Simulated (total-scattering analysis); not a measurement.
# Neighbours in liquid Ni₅₀Al₅₀

Liquid Ni₅₀Al₅₀ at 2200 K, in a periodic box of 450 atoms; classical molecular dynamics, EAM Ni-Al-H potential (Angelo, Moody and Baskes, Modell. Simul. Mater. Sci. Eng. 3, 289 (1995)). The density is 4.69 g/cm³. All curves are averages over 8.0 ps. How it was made: 450 atoms placed at random at 4.54 g/cm³, melted at 2330 K for 8 ps, cooled at 100 K/ps. Whether it lies above its melting point isn't tested.

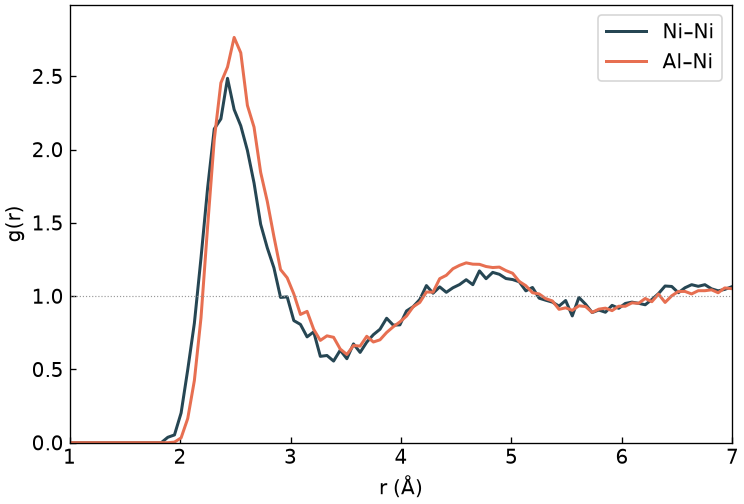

The Ni–Ni curve has its first peak at 2.42 Å and its first minimum at 3.42 Å. Counting up to there gives 5.28 Ni atoms around each Ni. g(r) doesn't fall to zero there (it stays at 0.59), so the count depends somewhat on where the shell is taken to end. Far out g(r) tends to 1, the average density: there is no long-range order. Al–Al is left out. Where g is still large at the end of a shell, the count depends much on where that end is set.

| pair a–b | first peak (Å) | end of the first shell (Å) | g there | b around a | a around b |
| --- | --- | --- | --- | --- | --- |
| Ni–Ni | 2.42 | 3.42 | 0.59 | 5.28 | 5.28 |
| Al–Ni | 2.48 | 3.52 | 0.64 | 6.16 | 6.16 |

Unless a measurement is named, the values are calculated.

The run (LAMMPS, dynamics of 12260 steps in all, AlNi, 450 atoms) took 8.3 s on 1 thread of Intel Xeon Platinum 8375C at 2.90GHz (Ice Lake), shared host.
